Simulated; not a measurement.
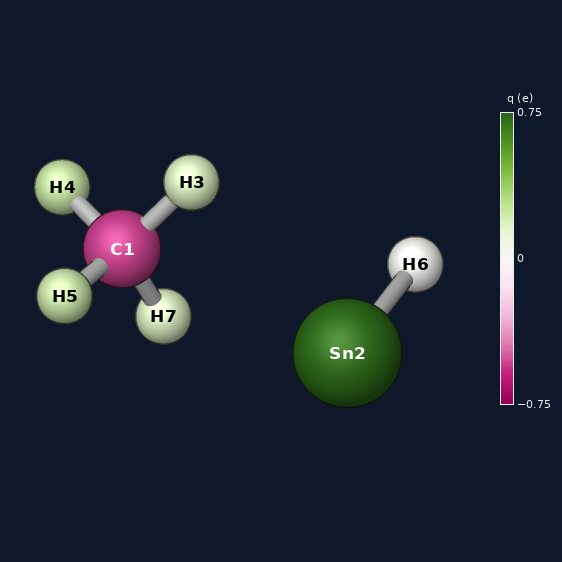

Atoms are coloured by their Mulliken charges. State: charge +1, singlet. Computed geometry: PBE0-D4/def2-TZVP optimisation. No frequency run is at hand to confirm it as a minimum. Method: RKS PBE0-D4/def2-TZVP, core potentials on Sn.

> Which atom carries the highest charge (most positive or least negative)?

Sn2 (0.71 e).

> And the lowest?

C1 (−0.53 e).

Give the Mulliken charges atom by atom.

```csv
atom,value (e)
C1,−0.53
Sn2,0.71
H3,0.17
H4,0.23
H5,0.21
H6,0.03
H7,0.17
```

Mulliken values depend strongly on the basis set and can even reverse the polarity of a bond.

The PBE0-D4/def2-TZVP run behind this (7 atoms in its input) took 13 s (wall time) on 2 threads of Arm Neoverse V2. The host was shared, so the time is rough. The program was a development build.
